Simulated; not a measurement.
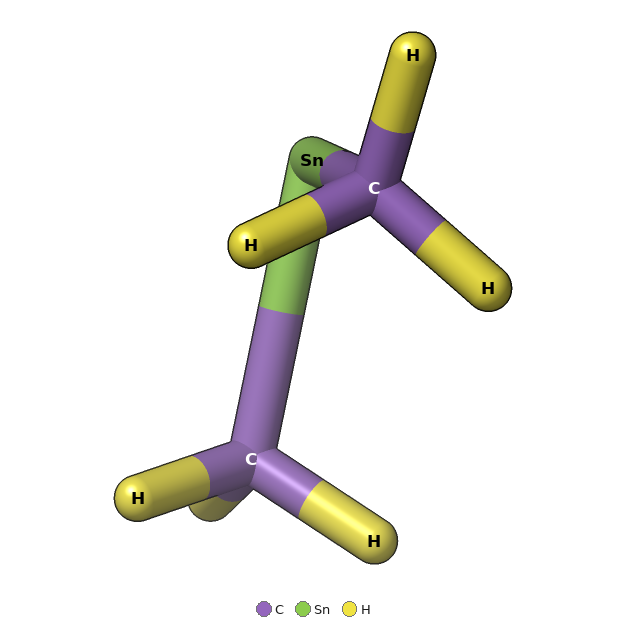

The structure as it stands in the input.

Input:

```yaml
crystal:
  periodic: [false, false, false]
  atoms:
    - {symbol: C, position_ang: [-0.789855, 1.030047, -0.899396]}
    - {symbol: Sn, position_ang: [1.299684, 0.397864, -0.722148]}
    - {symbol: C, position_ang: [0.844711, -1.029786, 0.875370]}
    - {symbol: H, position_ang: [-1.412280, 0.160869, -1.136021]}
    - {symbol: H, position_ang: [-0.940701, 1.793237, -1.663294]}
    - {symbol: H, position_ang: [-1.133554, 1.418340, 0.064985]}
    - {symbol: H, position_ang: [0.100595, -1.749207, 0.518334]}
    - {symbol: H, position_ang: [1.723642, -1.571712, 1.225447]}
    - {symbol: H, position_ang: [0.396157, -0.495853, 1.719626]}
basis:
  gaussian: {orbitals: def2-SVP}
hamiltonian: {xc: {name: r2SCAN}, dispersion: d3bj}
md: {timestep: 0.5 fs, n_steps: 20, ensemble: nvt_nose_hoover, temperature: 1500, initial_velocities: maxwell_boltzmann, seed: 4}
```

Command:

```sh
dft run in.yaml --threads 4 --pin off --events-out ev --progress --plain --max-ram 10444MiB
```

Output (its end):

```
mean field -8001.23441124 eV, -294.0399411817 hartree, gradient 1.7e-5 eV, S^2 0.000000; 1 other end points of the search recorded, 0 dependent functions left out
the calculation of the forces begins
reference -8001.23442076 eV, -294.0399415313 hartree; 20, 20 occupied and 64, 64 virtual orbitals, 955 factors
md step    20: t =    10.00 fs  T =  1020.7 K  F+E_penalty+E_count = -8001.28106658 eV  E_kin = 0.923524 eV  conserved = -8000.35962604 eV  (27 SCF iters)
Total energy: -8001.28107610 eV, -294.0416560834 hartree
Atom 0 at    -0.745379     1.012070    -0.871981 Å, force    -0.484374    -2.255009     0.078734 eV/Å
Atom 1 at     1.299152     0.400864    -0.726795 Å, force     0.931461    -0.188270    -0.062646 eV/Å
Atom 2 at     0.817346    -0.991430     0.878972 Å, force     0.415466    -1.224954     0.698421 eV/Å
Atom 3 at    -1.471816     0.169922    -0.870771 Å, force     0.386247    -0.336283    -0.599918 eV/Å
Atom 4 at    -0.932681     1.594612    -1.746279 Å, force    -0.495040     1.320696    -0.266177 eV/Å
Atom 5 at    -0.972785     1.278686     0.141988 Å, force    -0.216839     1.707511     0.773610 eV/Å
Atom 6 at     0.224667    -1.737452     0.333751 Å, force    -0.390800    -0.214803    -0.369398 eV/Å
Atom 7 at     1.596636    -1.649572     1.349188 Å, force    -0.032680     0.770872    -0.309550 eV/Å
Atom 8 at     0.148656    -0.696668     1.698895 Å, force    -0.113439     0.420241     0.056923 eV/Å
Dipole moment:    -0.141493    -0.031721     0.021276 e Å
```

The run converged.

Time and hardware: the run behind this (9 atoms in its input) took 21 s on 4 threads of Arm Neoverse V2. The host was shared, so the time is rough. The program was a development build.
